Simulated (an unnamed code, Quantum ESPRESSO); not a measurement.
# Band line-up of the CuI/InP(110) superlattice, 5 + 5 layers, a = 5.9 Å, part 3 of 8

How do the band edges meet in the CuI/InP(110) superlattice, 5 + 5 layers, a = 5.9 Å?

Quantum ESPRESSO 7.5; plane-wave DFT, LDA, GBRV ultrasoft pseudopotentials; cross-check by the unnamed code with PAW datasets.

So far. Step 3 (SCF with pw.x of bulk CuI): The run needed 19 iterations to bring the estimated error under 1e-07 Ry.

## 4. Bands along a path of bulk CuI

The density is frozen and the levels are solved along a path.

The input, a.bands.in:

```
&control
  prefix = 'a.bands'
  outdir = './out'
  pseudo_dir = './pseudo'
  calculation = 'bands'
/
&system
  ibrav = 0
  nat = 4
  ntyp = 2
  ecutwfc = 40
  ecutrho = 200
  occupations = 'smearing'
  smearing = 'fd'
  degauss = 0.002
  nbnd = 34
/
&electrons
  conv_thr = 1e-07
  mixing_beta = 0.5
  electron_maxstep = 120
/
ATOMIC_SPECIES
  Cu  63.5460  cu_lda_v1.2.uspp.F.UPF
  I   126.9045  i_lda_v1.uspp.F.UPF
CELL_PARAMETERS angstrom
  5.90000000000000 0.00000000000000 0.00000000000000
  0.00000000000000 4.17193000900063 0.00000000000000
  0.00000000000000 0.00000000000000 4.17193000900063
ATOMIC_POSITIONS crystal
  Cu  0.000000000000 0.000000000000 0.000000000000
  I   0.250000000000 0.500000000000 0.000000000000
  Cu  0.500000000000 0.500000000000 0.500000000000
  I   0.750000000000 0.000000000000 0.500000000000
K_POINTS crystal_b
6
  0.0000000000 0.0000000000 0.0000000000 20
  1.0000000000 0.0000000000 0.0000000000 1
  0.0000000000 0.0000000000 0.0000000000 20
  0.5000000000 0.0000000000 0.5000000000 1
  0.0000000000 0.0000000000 0.0000000000 20
  0.0000000000 0.5000000000 0.5000000000 1
```

On the command line:

```bash
> cp -r out/a.save out/a.bands.save
> cp out/a.xml out/a.bands.xml
> OMP_NUM_THREADS=1 mpirun -n 4 pw.x -nk 4 -in a.bands.in > a.bands.out
```

What it wrote:

```text
[banner, memory and clock lines left out]
Program PWSCF v.7.5 starts

          URL

     Atomic positions and unit cell read from directory:
     ./out/a.bands.save/

     Found identity + (  0.5000 -0.5000 -0.5000) symmetry
     This is a supercell, fractional translations are disabled
     Message from routine setup:
     using ibrav=0 with symmetry is DISCOURAGED, use correct ibrav instead

     G-vector sticks info

     bravais-lattice index     =            0
     lattice parameter (alat)  =      11.1494  a.u.
     unit-cell volume          =     692.9831 (a.u.)^3
     number of atoms/cell      =            4
     number of atomic types    =            2
     number of electrons       =        52.00
     number of Kohn-Sham states=           34
     kinetic-energy cutoff     =      40.0000  Ry
     charge density cutoff     =     200.0000  Ry
     Exchange-correlation= SLA  PZ   NOGX NOGC
                           (   1   1   0   0   0   0   0)

     celldm(1)=  11.149384  celldm(2)=   0.000000  celldm(3)=   0.000000
     celldm(4)=   0.000000  celldm(5)=   0.000000  celldm(6)=   0.000000

     crystal axes: (cart. coord. in units of alat)
               a(1) = (   1.000000   0.000000   0.000000 )
               a(2) = (   0.000000   0.707107   0.000000 )
               a(3) = (   0.000000   0.000000   0.707107 )

     reciprocal axes: (cart. coord. in units 2 pi/alat)
               b(1) = (  1.000000  0.000000  0.000000 )
               b(2) = (  0.000000  1.414214  0.000000 )
               b(3) = (  0.000000  0.000000  1.414214 )

     PseudoPot. # 1 for Cu read from file:
     ./pseudo/cu_lda_v1.2.uspp.F.UPF
     Pseudo is Ultrasoft + core correction, Zval = 19.0
     Generated by new atomic code, or converted to UPF format
     Using radial grid of  867 points,  6 beta functions with:
                l(1) =   0
                l(2) =   0
                l(3) =   1
                l(4) =   1
                l(5) =   2
                l(6) =   2
     Q(r) pseudized with  8 coefficients,  rinner =    1.150   1.150   1.150
                                                       1.150   1.150

     PseudoPot. # 2 for I  read from file:
     ./pseudo/i_lda_v1.uspp.F.UPF
     Pseudo is Ultrasoft + core correction, Zval =  7.0
     Generated by new atomic code, or converted to UPF format
     Using radial grid of  893 points,  6 beta functions with:
                l(1) =   0
                l(2) =   0
                l(3) =   1
                l(4) =   1
                l(5) =   2
                l(6) =   2
     Q(r) pseudized with  8 coefficients,  rinner =    1.500   1.500   1.500
                                                       1.500   1.500

     atomic species   valence    mass     pseudopotential
     Cu               19.00    63.54600     Cu( 1.00)
     I                 7.00   126.90450     I ( 1.00)

      8 Sym. Ops. (no inversion) found

   Cartesian axes

     site n.     atom                  positions (alat units)
         1        Cu     tau(   1) = (   0.0000000   0.0000000   0.0000000  )
         2        I      tau(   2) = (   0.2500000   0.3535534   0.0000000  )
         3        Cu     tau(   3) = (   0.5000000   0.3535534   0.3535534  )
         4        I      tau(   4) = (   0.7500000   0.0000000   0.3535534  )

     number of k points=    63  Fermi-Dirac smearing, width (Ry)=  0.0020
                       cart. coord. in units 2pi/alat
        k(    1) = (   0.0000000   0.0000000   0.0000000), wk =   0.0317460
        k(    2) = (   0.0500000   0.0000000   0.0000000), wk =   0.0317460
        k(    3) = (   0.1000000   0.0000000   0.0000000), wk =   0.0317460
        k(    4) = (   0.1500000   0.0000000   0.0000000), wk =   0.0317460
        k(    5) = (   0.2000000   0.0000000   0.0000000), wk =   0.0317460
        k(    6) = (   0.2500000   0.0000000   0.0000000), wk =   0.0317460
        k(    7) = (   0.3000000   0.0000000   0.0000000), wk =   0.0317460
        k(    8) = (   0.3500000   0.0000000   0.0000000), wk =   0.0317460
        k(    9) = (   0.4000000   0.0000000   0.0000000), wk =   0.0317460
        k(   10) = (   0.4500000   0.0000000   0.0000000), wk =   0.0317460
        k(   11) = (   0.5000000   0.0000000   0.0000000), wk =   0.0317460
        k(   12) = (   0.5500000   0.0000000   0.0000000), wk =   0.0317460
        k(   13) = (   0.6000000   0.0000000   0.0000000), wk =   0.0317460
        k(   14) = (   0.6500000   0.0000000   0.0000000), wk =   0.0317460
        k(   15) = (   0.7000000   0.0000000   0.0000000), wk =   0.0317460
        k(   16) = (   0.7500000   0.0000000   0.0000000), wk =   0.0317460
        k(   17) = (   0.8000000   0.0000000   0.0000000), wk =   0.0317460
        k(   18) = (   0.8500000   0.0000000   0.0000000), wk =   0.0317460
        k(   19) = (   0.9000000   0.0000000   0.0000000), wk =   0.0317460
        k(   20) = (   0.9500000   0.0000000   0.0000000), wk =   0.0317460
        k(   21) = (   1.0000000   0.0000000   0.0000000), wk =   0.0317460
        k(   22) = (   0.0000000   0.0000000   0.0000000), wk =   0.0317460
        k(   23) = (   0.0250000   0.0000000   0.0353553), wk =   0.0317460
        k(   24) = (   0.0500000   0.0000000   0.0707107), wk =   0.0317460
        k(   25) = (   0.0750000   0.0000000   0.1060660), wk =   0.0317460
        k(   26) = (   0.1000000   0.0000000   0.1414214), wk =   0.0317460
        k(   27) = (   0.1250000   0.0000000   0.1767767), wk =   0.0317460
        k(   28) = (   0.1500000   0.0000000   0.2121320), wk =   0.0317460
        k(   29) = (   0.1750000   0.0000000   0.2474874), wk =   0.0317460
        k(   30) = (   0.2000000   0.0000000   0.2828427), wk =   0.0317460
        k(   31) = (   0.2250000   0.0000000   0.3181981), wk =   0.0317460
        k(   32) = (   0.2500000   0.0000000   0.3535534), wk =   0.0317460
        k(   33) = (   0.2750000   0.0000000   0.3889087), wk =   0.0317460
        k(   34) = (   0.3000000   0.0000000   0.4242641), wk =   0.0317460
        k(   35) = (   0.3250000   0.0000000   0.4596194), wk =   0.0317460
        k(   36) = (   0.3500000   0.0000000   0.4949747), wk =   0.0317460
        k(   37) = (   0.3750000   0.0000000   0.5303301), wk =   0.0317460
        k(   38) = (   0.4000000   0.0000000   0.5656854), wk =   0.0317460
        k(   39) = (   0.4250000   0.0000000   0.6010408), wk =   0.0317460
        k(   40) = (   0.4500000   0.0000000   0.6363961), wk =   0.0317460
        k(   41) = (   0.4750000   0.0000000   0.6717514), wk =   0.0317460
        k(   42) = (   0.5000000   0.0000000   0.7071068), wk =   0.0317460
        k(   43) = (   0.0000000   0.0000000   0.0000000), wk =   0.0317460
[...]
14.6015  14.6015

          k = 0.0000 0.0000 0.0000 (  2935 PWs)   bands (ev):

  -103.7483-103.7482 -61.6230 -61.6228 -61.6228 -61.6226 -61.6226 -61.6226
    -7.2672  -6.3556   1.1575   3.1720   3.1720   3.2065   3.2065   3.2065
     4.9283   4.9779   4.9780   5.0500   5.0765   5.4040   5.4040   7.2539
     7.2539   7.2539   8.4042   9.6928  10.0268  12.0179  12.0179  12.0179
    15.3484  16.8466

          k = 0.0000 0.0354 0.0354 (  2953 PWs)   bands (ev):

  -103.7483-103.7482 -61.6230 -61.6228 -61.6228 -61.6226 -61.6226 -61.6226
    -7.2624  -6.3555   1.1654   3.1539   3.1694   3.1919   3.2061   3.2061
     4.9276   4.9763   4.9786   5.0429   5.0747   5.4000   5.4169   7.1985
     7.2362   7.2362   8.4807   9.7250  10.0571  11.9778  12.0461  12.0461
    15.4061  16.7293

          k = 0.0000 0.0707 0.0707 (  2945 PWs)   bands (ev):

  -103.7483-103.7482 -61.6230 -61.6228 -61.6228 -61.6227 -61.6226 -61.6226
    -7.2480  -6.3551   1.1889   3.1010   3.1487   3.1620   3.2049   3.2050
     4.9255   4.9715   4.9804   5.0230   5.0727   5.3887   5.4501   7.0650
     7.1845   7.1845   8.6761   9.8204  10.1469  11.8660  12.1293  12.1293
    15.5649  16.4538

          k = 0.0000 0.1061 0.1061 (  2941 PWs)   bands (ev):

  -103.7483-103.7482 -61.6230 -61.6228 -61.6228 -61.6227 -61.6227 -61.6226
    -7.2244  -6.3546   1.2278   3.0178   3.0786   3.1504   3.2031   3.2031
     4.9222   4.9637   4.9833   4.9975   5.0720   5.3719   5.4932   6.9017
     7.1029   7.1029   8.9381   9.9756  10.2934  11.7020  12.2634  12.2634
    15.7408  16.0950

          k = 0.0000 0.1414 0.1414 (  2953 PWs)   bands (ev):

  -103.7483-103.7482 -61.6230 -61.6228 -61.6228 -61.6227 -61.6227 -61.6226
    -7.1917  -6.3539   1.2812   2.9103   2.9840   3.1358   3.2006   3.2007
     4.9178   4.9531   4.9727   4.9873   5.0720   5.3520   5.5378   6.7349
     6.9969   6.9969   9.2337  10.1855  10.4919  11.5068  12.4428  12.4428
    15.5413  15.6867

          k = 0.0000 0.1768 0.1768 (  2949 PWs)   bands (ev):

  -103.7483-103.7482 -61.6230 -61.6228 -61.6228 -61.6227 -61.6227 -61.6226
    -7.1506  -6.3531   1.3479   2.7859   2.8684   3.1197   3.1977   3.1977
     4.9128   4.9400   4.9515   4.9923   5.0722   5.3316   5.5790   6.5752
     6.8728   6.8728   9.5423  10.4436  10.7360  11.2971  12.6613  12.6613
    15.1559  15.2506

          k = 0.0000 0.2121 0.2121 (  2947 PWs)   bands (ev):

  -103.7483-103.7482 -61.6230 -61.6228 -61.6228 -61.6227 -61.6227 -61.6227
    -7.1018  -6.3523   1.4260   2.6524   2.7358   3.1035   3.1944   3.1945
     4.9077   4.9251   4.9347   4.9982   5.0725   5.3127   5.6139   6.4257
     6.7365   6.7365   9.8468  10.7419  11.0169  11.0847  12.9129  12.9129
    14.7988  14.8049

          k = 0.0000 0.2475 0.2475 (  2951 PWs)   bands (ev):

  -103.7483-103.7482 -61.6230 -61.6228 -61.6228 -61.6227 -61.6227 -61.6227
    -7.0461  -6.3516   1.5118   2.5184   2.5903   3.0890   3.1910   3.1910
     4.9030   4.9089   4.9223   5.0048   5.0729   5.2969   5.6415   6.2864
     6.5934   6.5934  10.1290  10.8778  11.0688  11.3221  13.1923  13.1923
    14.2934  14.3678

          k = 0.0000 0.2828 0.2828 (  2959 PWs)   bands (ev):

  -103.7483-103.7482 -61.6230 -61.6228 -61.6228 -61.6228 -61.6227 -61.6227
    -6.9845  -6.3510   1.5981   2.3949   2.4364   3.0775   3.1874   3.1874
     4.8921   4.8992   4.9138   5.0119   5.0731   5.2851   5.6612   6.1557
     6.4479   6.4479  10.3675  10.6821  11.4038  11.6292  13.4951  13.4951
    13.8208  13.9647

          k = 0.0000 0.3182 0.3182 (  2955 PWs)   bands (ev):

  -103.7483-103.7482 -61.6230 -61.6228 -61.6228 -61.6228 -61.6227 -61.6227
    -6.9181  -6.3507   1.6698   2.2781   2.2998   3.0701   3.1841   3.1841
     4.8754   4.8967   4.9089   5.0194   5.0733   5.2779   5.6730   6.0320
     6.3039   6.3039  10.4941  10.5483  11.6977  11.8898  13.4441  13.6460
    13.8174  13.8175

          k = 0.0000 0.3536 0.3536 (  2955 PWs)   bands (ev):

  -103.7483-103.7482 -61.6230 -61.6229 -61.6228 -61.6228 -61.6227 -61.6227
    -6.8485  -6.3505   1.6999   2.1193   2.2617   3.0675   3.1810   3.1811
     4.8599   4.8958   4.9072   5.0271   5.0734   5.2754   5.6770   5.9135
     6.1643   6.1644  10.3342  10.6393  11.8308  12.0030  13.2833  13.5133
    14.1565  14.1565

          k = 0.0000 0.3889 0.3889 (  2963 PWs)   bands (ev):

  -103.7483-103.7482 -61.6230 -61.6229 -61.6228 -61.6228 -61.6227 -61.6227
    -6.7771  -6.3507   1.6699   1.9637   2.2998   3.0701   3.1783   3.1784
     4.8463   4.8967   4.9089   5.0348   5.0733   5.2779   5.6730   5.7990
     6.0318   6.0319  10.1888  10.6573  11.6977  11.8898  13.4441  13.6460
    14.3857  14.5096

          k = 0.0000 0.4243 0.4243 (  2951 PWs)   bands (ev):

  -103.7483-103.7482 -61.6230 -61.6229 -61.6228 -61.6228 -61.6227 -61.6227
    -6.7056  -6.3510   1.5981   1.8144   2.3949   3.0775   3.1762   3.1762
     4.8357   4.8992   4.9138   5.0423   5.0731   5.2851   5.6612   5.6881
     5.9084   5.9085  10.0628  10.6148  11.4038  11.6292  13.8208  13.9647
    14.6277  14.8746

          k = 0.0000 0.4596 0.4596 (  2963 PWs)   bands (ev):

  -103.7483-103.7482 -61.6230 -61.6229 -61.6228 -61.6228 -61.6228 -61.6227
    -6.6359  -6.3516   1.5118   1.6744   2.5184   3.0890   3.1745   3.1745
     4.8290   4.9030   4.9223   5.0495   5.0729   5.2969   5.5807   5.6415
     5.7958   5.7958   9.9570  10.5338  11.0688  11.3220  14.2934  14.3678
    14.9372  15.2490

          k = 0.0000 0.4950 0.4950 (  2959 PWs)   bands (ev):

  -103.7483-103.7482 -61.6230 -61.6229 -61.6228 -61.6228 -61.6228 -61.6227
    -6.5699  -6.3523   1.4260   1.5466   2.6524   3.1035   3.1733   3.1733
     4.8274   4.9077   4.9347   5.0561   5.0725   5.3127   5.4775   5.6139
     5.6955   5.6955   9.8711  10.4344  10.7419  11.0169  14.8049  14.8116
    15.2869  15.6299

          k = 0.0000 0.5303 0.5303 (  2969 PWs)   bands (ev):

  -103.7483-103.7482 -61.6230 -61.6230 -61.6228 -61.6228 -61.6228 -61.6227
    -6.5097  -6.3531   1.3479   1.4334   2.7859   3.1197   3.1725   3.1725
     4.8316   4.9128   4.9515   5.0620   5.0722   5.3316   5.3795   5.5790
     5.6085   5.6085   9.8044  10.3309  10.4436  10.7360  15.2507  15.3520
    15.6522  16.0133

          k = 0.0000 0.5657 0.5657 (  2974 PWs)   bands (ev):

  -103.7483-103.7482 -61.6230 -61.6230 -61.6228 -61.6228 -61.6228 -61.6227
    -6.4571  -6.3539   1.2812   1.3372   2.9102   3.1358   3.1721   3.1721
     4.8426   4.9178   4.9727   5.0671   5.0720   5.2881   5.3520   5.5360
     5.5360   5.5378   9.7558  10.1855  10.2336  10.4919  15.6867  15.8972
    16.0101  16.3923

          k = 0.0000 0.6010 0.6010 (  2970 PWs)   bands (ev):

  -103.7483-103.7482 -61.6230 -61.6230 -61.6228 -61.6228 -61.6228 -61.6227
    -6.4140  -6.3546   1.2278   1.2600   3.0177   3.1504   3.1719   3.1719
     4.8606   4.9222   4.9975   5.0711   5.0720   5.2049   5.3719   5.4788
     5.4788   5.4932   9.7234   9.9756  10.1493  10.2934  16.0950  16.3367
    16.4261  16.7545

          k = 0.0000 0.6364 0.6364 (  2970 PWs)   bands (ev):

  -103.7483-103.7482 -61.6230 -61.6230 -61.6228 -61.6228 -61.6228 -61.6227
    -6.3820  -6.3551   1.1890   1.2035   3.1010   3.1620   3.1719   3.1719
     4.8853   4.9255   5.0230   5.0727   5.0741   5.1323   5.3887   5.4374
     5.4374   5.4501   9.7044   9.8204  10.0837  10.1469  16.4538  16.6045
    16.9034  17.0766

          k = 0.0000 0.6718 0.6718 (  2990 PWs)   bands (ev):

  -103.7483-103.7482 -61.6230 -61.6230 -61.6228 -61.6228 -61.6228 -61.6228
    -6.3623  -6.3555   1.1654   1.1691   3.1538   3.1694   3.1719   3.1720
     4.9129   4.9276   5.0429   5.0747   5.0753   5.0759   5.4000   5.4124
     5.4124   5.4169   9.6953   9.7250  10.0415  10.0571  16.7293  16.7833
    17.2642  17.3146

          k = 0.0000 0.7071 0.7071 (  2952 PWs)   bands (ev):

  -103.7483-103.7482 -61.6230 -61.6230 -61.6228 -61.6228 -61.6228 -61.6227
    -6.3556  -6.3556   1.1575   1.1575   3.1720   3.1720   3.1720   3.1720
     4.9283   4.9283   5.0499   5.0500   5.0765   5.0765   5.4040   5.4040
     5.4040   5.4040   9.6928   9.6928  10.0268  10.0268  16.8466  16.8466
    17.4060  17.4060

     XML data file, pseudopotentials, collected wavefunctions

```

This step gave:

* valence top, on the run's zero: 7.254 eV
* conduction bottom, on the run's zero: 8.404 eV
* gap by band count: 1.150 eV

Band numbers count within the set of bands kept for display; the cell holds two formula units, so the X point along 001 folds onto the zone centre. Electronic bands along the path, in eV, zero at the Fermi level, which the smearing puts inside the gap; v1 is the highest filled band, c1 the lowest empty one:

| point | v4 | v3 | v2 | v1 | c1 | c2 | c3 | c4 |
| --- | --- | --- | --- | --- | --- | --- | --- | --- |
| L | -1.50 | -1.50 | -1.50 | -1.50 | 1.45 | 1.45 | 4.71 | 4.71 |
| Γ | -2.49 | -0.64 | -0.64 | -0.64 | 0.51 | 1.80 | 2.14 | 4.13 |
| X | -2.49 | -2.49 | -2.49 | -2.49 | 1.80 | 1.80 | 2.14 | 2.14 |

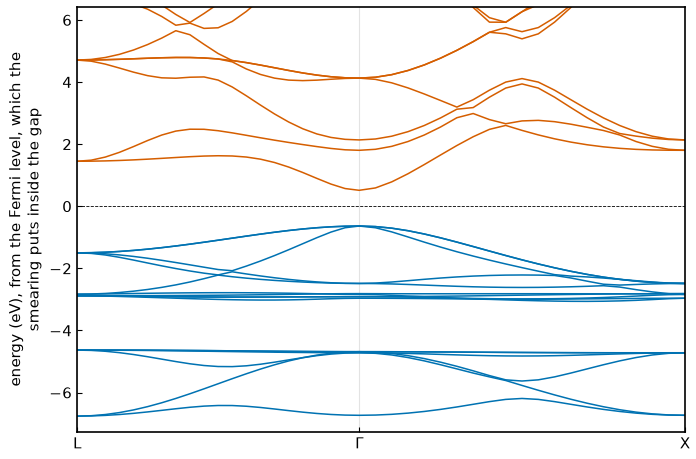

Electronic bands along the path; lines of filled and empty bands in two colours.

## 5. Electrostatic potential of bulk CuI

plot_num = 11 writes the bare and Hartree potential, whose mean serves as the common reference.

The input, a.pot.in:

```
&inputpp
  prefix = 'a'
  outdir = './out'
  filplot = 'a.pot.dat'
  plot_num = 11
/
```

On the command line:

```bash
> OMP_NUM_THREADS=1 mpirun -n 4 pp.x -in a.pot.in > a.pot.out
```

What it wrote:

```text
[banner, memory and clock lines left out]
Program POST-PROC v.7.5 starts

          URL

     ./out/a.save/

     IMPORTANT: XC functional enforced from input :
     Exchange-correlation= PZ
                           (   1   1   0   0   0   0   0)
     Any further DFT definition will be discarded
     Please, verify this is what you really want

     Check: negative core charge=   -0.000003

     Calling punch_plot, plot_num =  11
     Writing data to file  a.pot.dat
     Message from routine chdens:
     namelist plot not found or invalid, exiting
```

Electrostatic potential energy of an electron; zero at the Fermi level, which the smearing puts inside the gap. Table of potential energy, planar mean by z:

| z (Å) | potential energy, planar mean (eV) |
| --- | --- |
| 0.0 | -13.0 |
| 0.5 | -5.99 |
| 1.0 | -0.116 |
| 1.5 | -4.34 |
| 2.0 | -12.6 |
| 2.5 | -7.69 |
| 3.0 | -0.406 |
| 3.5 | -2.94 |
| 4.0 | -11.8 |

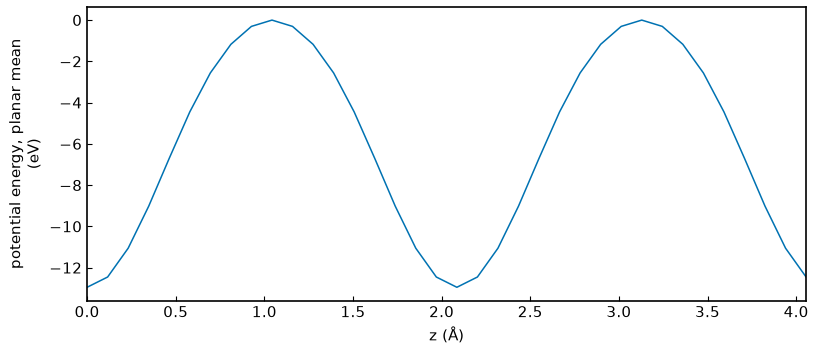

Potential energy, planar mean against z.

## 6. Planar and running averages of bulk CuI

average.x takes the planar mean and smooths it over a window of one repeat.

The input, a.avg.in:

```
1
a.pot.dat
1.0
40
3
7.8838051281
```

On the command line:

```bash
> OMP_NUM_THREADS=1 average.x < a.avg.in > a.avg.out
```

What it wrote:

```text
[banner, memory and clock lines left out]
Program AVERAGE v.7.5 starts

          URL

     Reading header from file  a.pot.dat
     Reading data from file  a.pot.dat
     Output written to file avg.dat

[...]
```

This step gave:

| Property | Result |
| --- | --- |
| average.x's running mean over the crystal, on the run's own zero | 1.869 eV |
| mean potential by an exact Fourier window over the crystal, on the run's own zero | 1.869 eV |

Electrostatic potential energy of an electron; zero at the Fermi level, which the smearing puts inside the gap; window 4.1719 Å. Potential energy, running mean against z:

| z (Å) | potential energy, running mean (eV) |
| --- | --- |
| 0.00 | -5.85 |
| 0.21 | -5.89 |
| 0.52 | -6.04 |
| 0.73 | -6.12 |
| 0.94 | -6.17 |
| 1.15 | -6.17 |
| 1.46 | -6.08 |
| 1.67 | -5.98 |
| 1.88 | -5.89 |
| 2.19 | -5.86 |
| 2.40 | -5.93 |
| 2.61 | -6.04 |
| 2.92 | -6.15 |
| 3.13 | -6.18 |
| 3.34 | -6.15 |
| 3.55 | -6.08 |
| 3.86 | -5.93 |
| 4.07 | -5.86 |

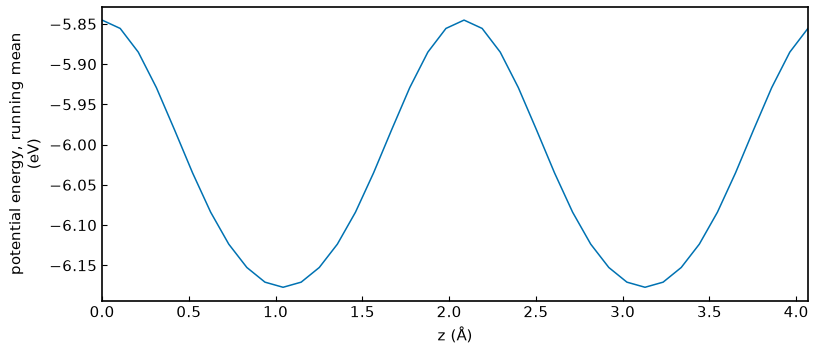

Potential energy, running mean, plotted against z.

In a crystal the running mean should be flat; that of average.x keeps a ripple of 0.33 eV. The line-up therefore uses an exact Fourier window on the same potential.

(Part 3 of 8 ends here.)

[Logs are printed without paths, hosts, clocks, repeated set-up lines and the standing remarks that a program may print on its own settings, such as how far it seeks lower states.]

[Hosts, paths, dates, database ids (printed as entryN), source tags and the programs' standing remarks are cut or masked in the printed files.]

[Maps of the electrostatic potential energy from the unnamed code leave out the sawtooth potential of an applied field or a dipole correction, so their vacuum need not be flat; planar profiles and work functions include it.]
